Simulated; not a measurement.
# Where Mg sits on Cu(111)

Mg atoms on one face of a Cu(111) slab of four planes, one for every nine atoms of the outermost plane. The atoms were relaxed with PBE. Deeper planes are drawn paler.

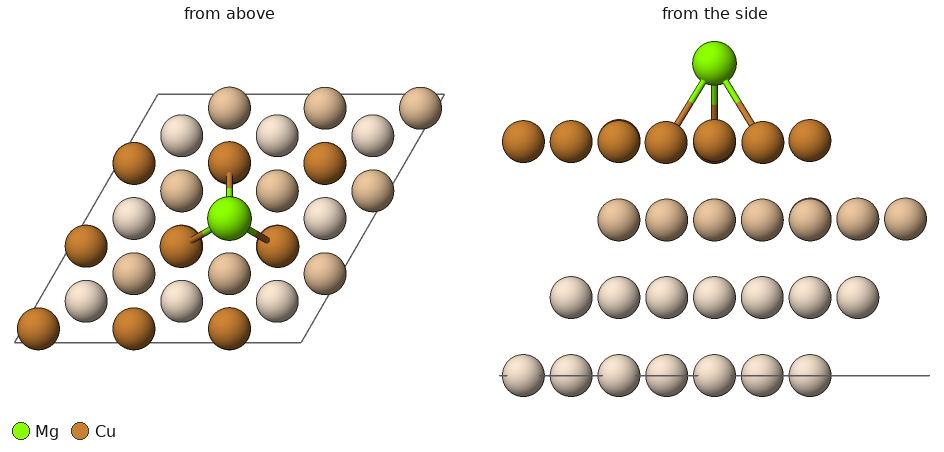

Each Mg sits in a hollow between three atoms, 2.09 Å above the outermost plane of Cu, with Mg–Cu distances of 2.59 Å. No atom of the second plane lies below it, which makes it the fcc hollow. Whether another site would be lower in energy isn't told by this run.

The run (relaxation of atoms, PBE, MgCu36, 37 atoms, k-mesh 4×4×1, cutoff 420 eV) took 12 min on 4 threads of Arm Neoverse V2, shared host.
